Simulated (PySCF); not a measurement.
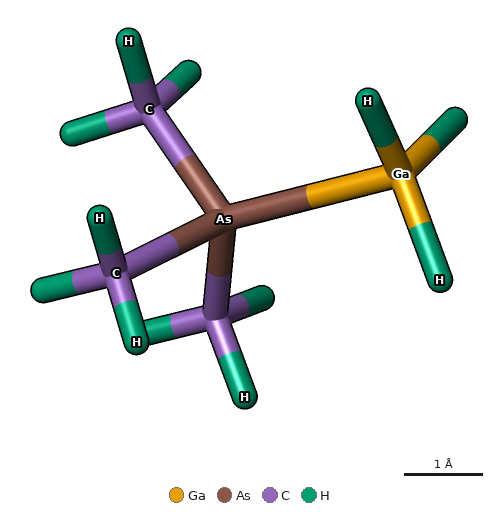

This is the input geometry for a relaxation of C₃H₁₂AsGa. Style: stick. Shown at a tilt.

The start comes from GFN1-xTB. Its atoms were then displaced at random by about 0.03 Å.

Method: PBE0-D3(BJ)/def2-SVP geometry optimisation, gas phase (PySCF 2.14.0, density-fitted response routines).

```xyz
17

Ga    0.0812   -0.0517   -2.7135
As   -0.0130   -0.0194   -0.1039
C     0.6371    1.5524    0.8290
C    -1.6164   -0.1758    0.8127
C     0.9907   -1.4218    0.8205
H     0.6287    1.4517    1.9280
H     0.1628    2.4444    0.5854
H     1.7846    1.7536    0.5741
H    -2.3891    0.6471    0.6027
H    -2.2120   -1.1228    0.5762
H    -1.6268   -0.1784    1.9319
H     0.6607   -2.3862    0.5835
H     1.9729   -1.3193    0.5760
H     0.8500   -1.3012    1.9526
H     1.5427   -0.0091   -2.9600
H    -0.7419    1.4015   -2.9346
H    -0.7408   -1.2656   -3.0005
```

### Where does the relaxation end?

Over 6 geometry steps the energy falls by 0.990 eV. The atom that moves furthest after the best rigid fit is H15 (0.18 Å). Largest moves by element: H 0.18 Å, Ga 0.16 Å, C 0.13 Å, As 0.07 Å. Near-neighbour distances that change, for instance: Ga1–H16 1.685 → 1.583 Å, Ga1–H15 1.483 → 1.583 Å, C3–H8 1.193 → 1.099 Å, Ga1–H17 1.494 → 1.582 Å. Bond angles that change, for instance: H9–C4–H11 100.3° → 109.7°, As2–C4–H11 120.2° → 111.0°, H10–C4–H11 101.5° → 109.7°.

The structure at the end:

```xyz
17

Ga    0.0242    0.0153   -2.5832
As   -0.0091   -0.0031   -0.0375
C     0.7082    1.5815    0.8215
C    -1.7449   -0.1758    0.8124
C     1.0027   -1.4214    0.8157
H     0.6636    1.4940    1.9166
H     0.1279    2.4556    0.4953
H     1.7512    1.7180    0.5034
H    -2.3811    0.6641    0.5001
H    -2.2138   -1.1115    0.4775
H    -1.6492   -0.1802    1.9078
H     0.6115   -2.3916    0.4795
H     2.0538   -1.3437    0.5055
H     0.9330   -1.3528    1.9108
H     1.5945    0.0148   -2.7873
H    -0.7496    1.3741   -2.8270
H    -0.7514   -1.3379   -2.8509
```

The end point in the same view:

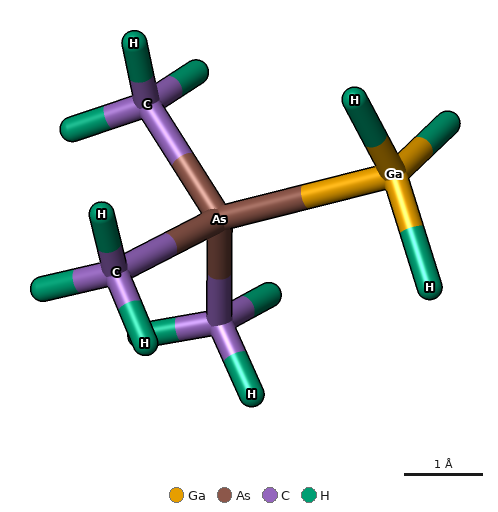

The PBE0-D3(BJ)/def2-SVP geometry optimisation behind this (17 atoms in its input) took 5.9 min of wall time on one thread of Intel Xeon at 2.5 GHz, with a peak memory of 0.71 GiB. The host was shared with other jobs, which can slow a run.
